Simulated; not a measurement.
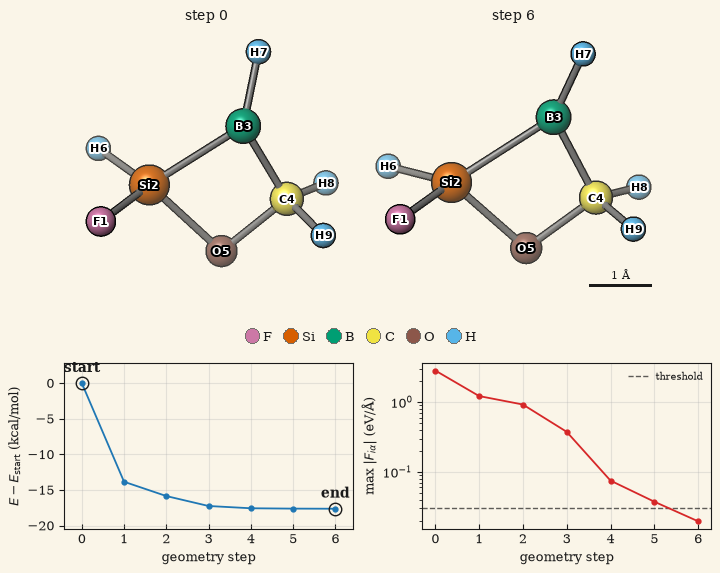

First and last geometry of a relaxation of CH$_{4}$BFOSi (coarse preliminary run), with the history of the run. The picture is a ball-and-stick view, seen face on.

The start comes from a force field.

All numbers below come from RKS PBE-D4/def2-SVP.

The input:
```yaml
crystal:
  periodic: [false, false, false]
  atoms:
    - {symbol: F, position_ang: [-1.149500, 2.176000, 0.118200]}
    - {symbol: Si, position_ang: [-0.076400, 1.106000, -0.478300]}
    - {symbol: B, position_ang: [0.566400, -0.039300, 0.879600]}
    - {symbol: C, position_ang: [-0.238200, -1.085900, 0.072100]}
    - {symbol: O, position_ang: [-0.828000, -0.332700, -0.998300]}
    - {symbol: H, position_ang: [0.916000, 1.634400, -1.440100]}
    - {symbol: H, position_ang: [1.690600, -0.123900, 1.401200]}
    - {symbol: H, position_ang: [0.342100, -1.916200, -0.325200]}
    - {symbol: H, position_ang: [-1.134400, -1.464800, 0.753700]}
basis:
  gaussian: {orbitals: def2-SVP}
hamiltonian: {xc: pbe, dispersion: d4}
relax: {f_tol: 0.03, max_steps: 200}
```

Command:
```bash
dft run in.yaml --threads 2 --pin off --events-out ev --progress --plain --max-ram 4352MiB
```

Question: Read the history and describe the run.

Answer: It converged. Over 6 geometry steps the energy falls by 17.6 kcal/mol. The largest force component goes from 2.8 to 0.02 eV/Å. The largest move after the best rigid fit is that of H7, 0.42 Å. Largest moves by element: H 0.42 Å, B 0.22 Å, F 0.14 Å, Si 0.10 Å, O 0.07 Å, C 0.04 Å. Among the contacts that change: Si2–B3 1.889 → 2.027 Å, C4–H9 1.188 → 1.120 Å, C4–O5 1.436 → 1.467 Å, B3–H7 1.242 → 1.211 Å. Among the angles between lasting bonds that change: Si2–B3–H7 130.6° → 148.0°, F1–Si2–H6 116.4° → 105.0°, B3–Si2–H6 117.1° → 128.4°. Cost: 7.5 s on 2 threads of Intel Xeon 6975P-C, on a shared host.
